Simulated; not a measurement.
# How the atoms sit in CdH₂

CdH₂ in the trigonal space group P3̄m1, a = 3.103 Å and c = 4.416 Å. This is the relaxed structure, by PBEsol.

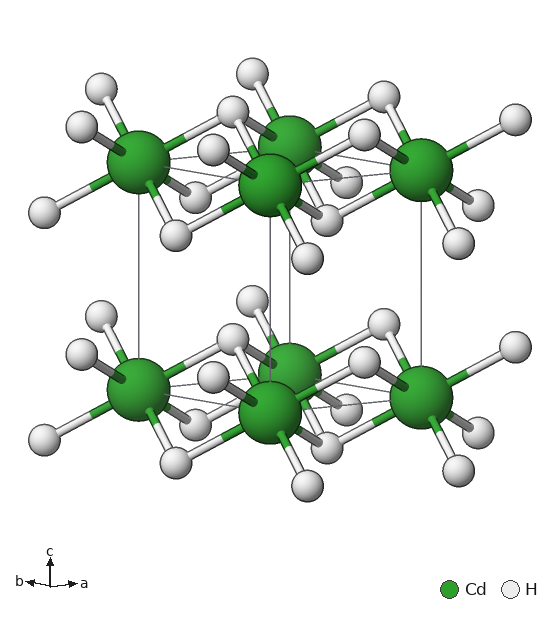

Thin lines mark the conventional cell. Atoms beyond the cell are drawn where they complete the neighbours of those inside.

Around each Cd lie six H, at the corners of a distorted octahedron, 2.07 Å away. The CdH₆ octahedra share edges with one another. Each H is bound to three Cd. The bonds drawn link the atoms into layers; none run from one layer to the next.

With 1 formula unit in a cell of 36.8 Å³ the density is 5.16 g/cm³. The structure was constructed for the calculation and doesn't come from an experiment.

Measured cost: 1.1 s on 4 threads of Intel Xeon 6975P-C (Granite Rapids), shared host (cell relaxation, PBEsol, CdH2, 3 atoms, k-mesh 9×9×6, cutoff 420 eV).
